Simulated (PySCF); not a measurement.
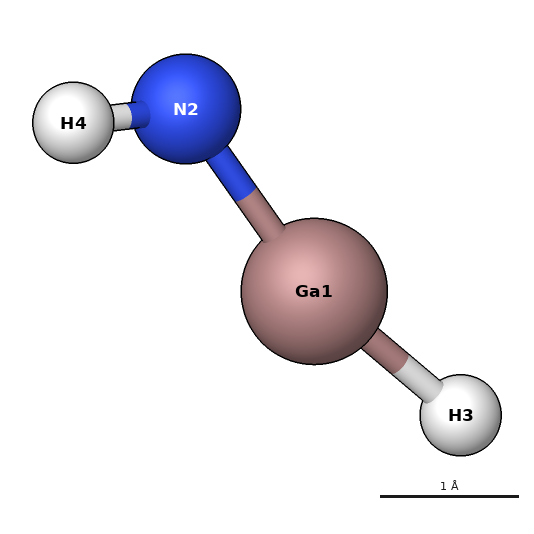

The geometry was computed by an optimisation with PBE0-D4/def2-TZVP. No frequency run is at hand to confirm it as a minimum.

How are the neighbours of atom 2 arranged?

Answer. N2 has 2 neighbours (Ga1 at 1.69, H4 at 1.01 Å); the arrangement is bent.

The PBE0-D4/def2-TZVP relaxation behind this (4 atoms in its input) needed 22 s of wall time on 4 threads of AMD EPYC. The host was shared, so the time is rough.
